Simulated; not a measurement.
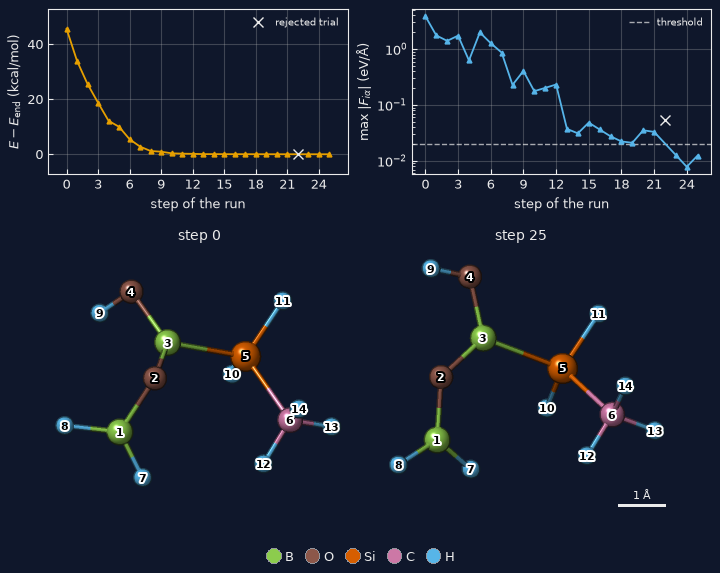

First and last geometry of a relaxation of CH$_{8}$B$_{2}$O$_{2}$Si, with the history of the run. A ball-and-stick model, seen at a tilt.

The run was meant to prepare an end point of a later path (hydrogen shift) calculation, from a guessed geometry; whether the relaxed structure still is that end point isn't judged here.

All numbers below come from an electronic-structure code, RKS revPBE-D4/def2-SVP. Settings: no spin polarisation; force threshold 0.02 eV/Å; at most 50 steps.

**Read the history and describe the run.**

It converged. After 24 accepted moves (25 points after the start) the energy has fallen by 45.6 kcal/mol. Largest force component: 3.9 eV/Å at the start, 0.012 eV/Å at the end. The line search rejected the trial step at point 22 of the run, counted from 0. H9 moves most after the best rigid fit: 1.60 Å. Largest moves by element: H 1.60 Å, O 1.07 Å, B 0.41 Å, Si 0.31 Å, C 0.27 Å. Near-neighbour distances that change, for instance: B1–O2 1.467 → 1.368 Å, B1–H7 1.136 → 1.221 Å, Si5–H10 1.443 → 1.510 Å, B3–Si5 1.981 → 2.047 Å. Among the angles between lasting bonds that change: B1–O2–B3 104.5° → 127.9°, B3–O4–H9 100.9° → 110.9°, O2–B3–O4 124.0° → 116.5°. Among other motions, groups turn about B1–O2 by about 95°, B3–O4 by about 85°, O2–B3 by about 75°. The run took 51 s on 2 threads of Intel(R) Xeon(R) Platinum 8488C (Sapphire Rapids) (shared host), peak memory 0.19 GiB.
